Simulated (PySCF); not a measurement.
# MoCl₃: single-point calculation

The run: single-point calculation of MoCl₃, multiplicity 4. Method and program: UHF/def2-svp, mp2 (PySCF 2.14.0).

Some settings of this run were made unusual or wrong on purpose.

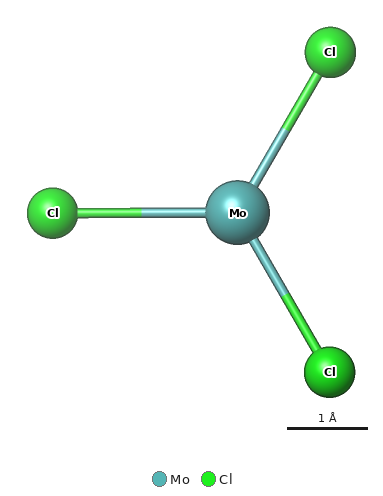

*The structure as given in the input (ball-and-stick view, seen on its broad side). Sticks mark near contacts.*

Bond lengths as drawn: Cl–Mo 2.32 Å.

## Input
```python
from pyscf import gto, scf, mp

mol = gto.M(
    atom='Mo 0 0 0; Cl 2.3223 0 0; Cl -1.1611 2.0112 0; Cl -1.1612 -2.0112 0',
    basis='def2-svp',
    ecp={'Mo': 'def2-svp'},
    charge=0,
    spin=3,
    verbose=4,
)
mf = scf.UHF(mol)
field = 0.2  # electric field along z, atomic units
h = mf.get_hcore() + field*mol.intor('int1e_r')[2]
mf.get_hcore = lambda *args: h
e_nuc = mol.energy_nuc() - field*mol.atom_charges() @ mol.atom_coords()[:, 2]
mf.energy_nuc = lambda *args: e_nuc
mf = mf.newton()
mf.kernel()
mp.MP2(mf, frozen=15).kernel()
mf.dip_moment()
print('orbital energies (hartree):', [e[max(0, n-3):n+3].round(4) for e, n in zip(mf.mo_energy, mol.nelec)])
```

Run on 1 CPU thread, shared host.

Run as:
```bash
OMP_NUM_THREADS=1 python input.py
```

## What the program printed
```
PySCF version 2.14.0

[INPUT] verbose = 4
[INPUT] num. atoms = 4
[INPUT] num. electrons = 65
[INPUT] charge = 0
[INPUT] spin (= nelec alpha-beta = 2S) = 3
[INPUT] symmetry False subgroup None
[INPUT] Mole.unit = angstrom
[INPUT] Symbol           X                Y                Z      unit          X                Y                Z       unit  Magmom
[INPUT]  1 Mo     0.000000000000   0.000000000000   0.000000000000 AA    0.000000000000   0.000000000000   0.000000000000 Bohr   0.0
[INPUT]  2 Cl     2.322300000000   0.000000000000   0.000000000000 AA    4.388510979077   0.000000000000   0.000000000000 Bohr   0.0
[INPUT]  3 Cl    -1.161100000000   2.011200000000   0.000000000000 AA   -2.194161003232   3.800617181725   0.000000000000 Bohr   0.0
[INPUT]  4 Cl    -1.161200000000  -2.011200000000   0.000000000000 AA   -2.194349975845  -3.800617181725   0.000000000000 Bohr   0.0

nuclear repulsion = 276.757622506453
number of shells = 35
number of NR pGTOs = 165
number of NR cGTOs = 85
basis = def2-svp
ecp = {'Mo': 'def2-svp'}

******** <class 'pyscf.soscf.newton_ah.SecondOrderUHF'> ********
method = SecondOrderUHF
initial guess = minao
damping factor = 0
level_shift factor = 0
DIIS = <class 'pyscf.scf.diis.CDIIS'>
diis_start_cycle = 1
diis_space = 8
diis_damp = 0
SCF conv_tol = 1e-09
SCF conv_tol_grad = None
SCF max_cycles = 50
direct_scf = True
direct_scf_tol = 1e-13
number electrons alpha = 34  beta = 31
******** <class 'pyscf.scf.uhf.UHF'> Newton solver flags ********
SCF tol = 1e-09
conv_tol_grad = None
max. SCF cycles = 50
direct_scf = True
direct_scf_tol = 1e-13
max_cycle_inner = 12
max_stepsize = 0.05
ah_start_tol = 1e+09
ah_level_shift = 0
ah_conv_tol = 1e-12
ah_lindep = 1e-14
ah_start_cycle = 1
ah_max_cycle = 40
ah_grad_trust_region = 2.5
kf_interval = 4
kf_trust_region = 5
canonicalization = True
Set conv_tol_grad to 3.16228e-05

WARN: alpha nocc = 34  HOMO -0.401930184645076 >= LUMO -0.401929914428192

  beta  nocc = 31  HOMO = -0.63880923430264  LUMO = -0.601619713597057

WARN: HOMO -0.401930184645076 >= LUMO -0.601619713597057

Initial guess E= -1446.51148528304  |g|= 0.938819
macro= 0  E= -1447.00528005022  delta_E= -0.493795  |g|= 0.446745  3 KF 16 JK
macro= 1  E= -1447.01460285201  delta_E= -0.0093228  |g|= 0.0107439  4 KF 25 JK
macro= 2  E= -1447.01796043128  delta_E= -0.00335758  |g|= 0.0147075  4 KF 18 JK
macro= 3  E= -1447.01548415482  delta_E= 0.00247628  |g|= 0.0117685  2 KF 7 JK
macro= 4  E= -1447.02019729253  delta_E= -0.00471314  |g|= 0.000747057  4 KF 23 JK
macro= 5  E= -1447.02019675104  delta_E= 5.41495e-07  |g|= 2.74054e-05  3 KF 19 JK
macro= 6  E= -1447.02019675104  delta_E= -4.54747e-12  |g|= 1.11973e-05  1 KF 2 JK
Canonicalize SCF orbitals
macro X = 7  E=-1447.02019675104  |g|= 1.11973e-05  total 22 KF 118 JK
converged SCF energy = -1447.02019675104  <S^2> = 4.547225  2S+1 = 4.3805137

******** <class 'pyscf.mp.ump2.UMP2'> ********
nocc = (np.int64(19), np.int64(16)), nmo = (70, 70)
frozen orbitals 15
E(UMP2) = -1447.65358764349  E_corr = -0.633390892454228
E(SCS-UMP2) = -1447.61825121673  E_corr = -0.5980544656901
E_corr(same-spin) = -0.186939929140354
E_corr(oppo-spin) = -0.446450963313874
Dipole moment(X, Y, Z, Debye):  1.85892,  3.21972, 33.10482
orbital energies (hartree): [array([-0.6008, -0.5575, -0.5397, -0.1671, -0.1432, -0.1194]), array([-0.6111, -0.5651, -0.5369, -0.2357, -0.191 , -0.1346])]
```

## Outcome

```csv
quantity,value
outcome,converged
SCF energy,−1447.020197 hartree
⟨S²⟩,4.547
dipole moment,33.31 D
wall time,12 s
```

Some settings of this run were drawn to be unusual or wrong. It converged; results that depend on the unusual settings are not reference values. ⟨S²⟩ is 4.55 against 3.75 for a pure state: the solution is spin-contaminated.

Hardware: one thread of Arm Neoverse N1. The machine was shared with other jobs.
